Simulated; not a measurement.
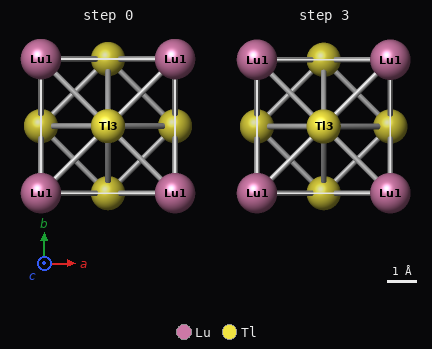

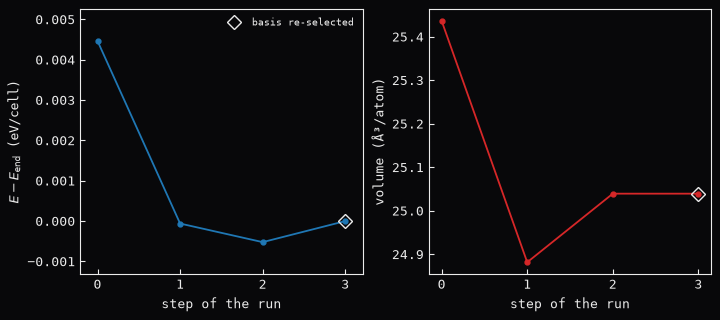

First and last geometry of a relaxation of crystalline LuTl3 (a generated structure, set up in Pm-3m), with the history of the run. A ball-and-stick model of the cell of the calculation, seen along the c axis.

Computed with DFT PBEsol, scalar-relativistic, plane waves, PAW. Set-up: plane-wave cutoff 420 eV; k-point mesh 8 × 8 × 8; occupations gaussian; smearing width 0.05 eV; no spin polarisation; cell and atoms relaxed; force threshold 0.005 eV/Å; at most 80 steps.

> What do the curves and the structures tell?

It converged. The energy falls by 4.5 meV per cell of the calculation in 2 accepted moves (3 points after the start). All forces vanish by symmetry, so only the cell relaxes. The pressure goes from −0.87 to −0.01 GPa. The SCF was repeated once at an unchanged geometry on a basis and grid sized afresh for the cell, which shifted the energy by 0.5 meV per cell of the calculation at most. No atom moves by more than 0.005 Å relative to the cell. Cell: a = b = c 4.668 → 4.644 Å (−0.5 %). Volume −1.6 %. Some distances before and after: Lu–Tl 3.301 → 3.284 Å, Tl–Tl 3.301 → 3.284 Å. The space group stays Pm-3m (No. 221). Cost: 11 s on 8 threads of Arm Neoverse N1, with other jobs on the host, peak memory 0.59 GiB.
